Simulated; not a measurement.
**LaAl4Cl3: from a guess to a relaxed structure**

The task: take a trial cell of LaAl4Cl3 to zero force and stress.

Program: an electronic-structure code. Level of theory: DFT PBE, scalar-relativistic, plane waves, PAW. These are calculated values, not measurements.

**1. Starting point**

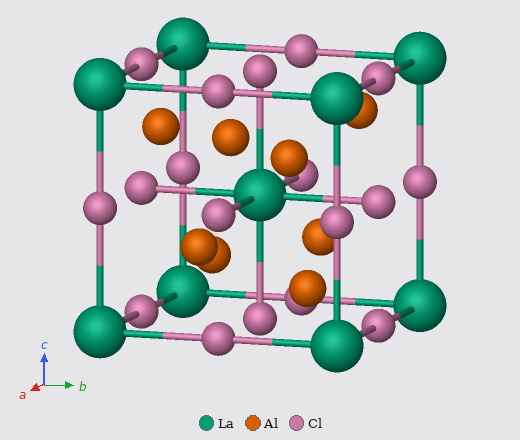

Start, viewed slightly off an axis; lanthanum teal, aluminium orange, chlorine pink. Atoms on the faces are drawn again on the opposite ones. The cell drawn here is the conventional one.

As a file:

```cif
data_structure
_symmetry_space_group_name_H-M 'I-43m'
_symmetry_Int_Tables_number 217
_cell_length_a 7.1834
_cell_length_b 7.1834
_cell_length_c 7.1834
_cell_angle_alpha 90.000
_cell_angle_beta 90.000
_cell_angle_gamma 90.000
_cell_volume 370.68
loop_
_atom_site_label
_atom_site_type_symbol
_atom_site_symmetry_multiplicity
_atom_site_Wyckoff_symbol
_atom_site_fract_x
_atom_site_fract_y
_atom_site_fract_z
_atom_site_occupancy
La1 La 2 a 0.00000 0.00000 0.00000 1
Al1 Al 8 c 0.19020 0.19020 0.19020 1
Cl1 Cl 6 b 0.50000 0.00000 0.00000 1
```

The cell is invented: species swapped into a database cell of Na3SbSe4 (I-43m, No. 217), with Cl on the Na sites, La on the Sb sites and Al on the Se sites. The dimensions are guesses.

**2. A first look at the guess**

Contents of input.yaml:

```yaml
crystal:
  lattice:
    - [-3.59172344, 3.59172344, 3.59172344]
    - [3.59172344, -3.59172344, 3.59172344]
    - [3.59172344, 3.59172344, -3.59172344]
  atoms:
    - { symbol: La, position: [0.0, 0.0, 0.0] }
    - { symbol: Al, position: [0.3804, 0.3804, 0.3804] }
    - { symbol: Al, position: [0.6196, 0.0, 0.0] }
    - { symbol: Al, position: [0.0, 0.0, 0.6196] }
    - { symbol: Al, position: [0.0, 0.6196, 0.0] }
    - { symbol: Cl, position: [0.0, 0.5, 0.5] }
    - { symbol: Cl, position: [0.5, 0.0, 0.5] }
    - { symbol: Cl, position: [0.5, 0.5, 0.0] }
basis:
  ecutwfc: 420
kpoints:
  mp_grid: { grid: [4, 4, 4] }
hamiltonian:
  xc: pbe
scf:
  occupations: { method: gaussian, width: 0.1 }
  lower_state_search: "off"
output:
  forces: true
  stress: true
  eigenvalues: true
```

On the command line:

```bash
> dft run input.yaml --threads 1 --pin off --max-ram 2048MiB --backend cpu --events-out ev --progress --plain --runs-dir out
```

The program printed, shortened:

```text
[...]
SCF converged after 7 iterations
Free energy (F): -11631.764745 eV
[...]
E sigma→0 (E₀):  -11631.760261 eV
Entropy (-TS):   -0.008968 eV (-1.121 meV/atom)
Fermi energy:    6.530513 eV
[...]
--- Forces (eV/Å), atoms counted from 1 ---
  atom   1  La     0.00000000     0.00000000    -0.00000000
  atom   2  Al     3.49053931     3.49053931     3.49053931
  atom   3  Al     3.49053931    -3.49053931    -3.49053931
  atom   4  Al    -3.49053931    -3.49053931     3.49053931
  atom   5  Al    -3.49053931     3.49053931    -3.49053931
  atom   6  Cl    -0.00000000    -0.00000000    -0.00000000
  atom   7  Cl    -0.00000000     0.00000000     0.00000000
  atom   8  Cl    -0.00000000    -0.00000000    -0.00000000
[...]
--- Stress (GPa, compression-positive) ---
       12.561461       0.000000      -0.000000
        0.000000      12.561461      -0.000000
       -0.000000       0.000000      12.561461
  P = ⅓ Tr σ = 12.5615 GPa (125.615 kbar)
--- Band table (eV; the first three rows and the last of 8) ---
[...]
```

It took 4.5 s on 1 thread of Arm Neoverse V1, shared host; peak memory 0.37 GiB.

From the probe: pressure 12.6 GPa, largest force 6.05 eV/Å, gap on this mesh none (metal). A guess like this is first relaxed loosely on the coarse mesh.

(Continued in part 2 of 3.)
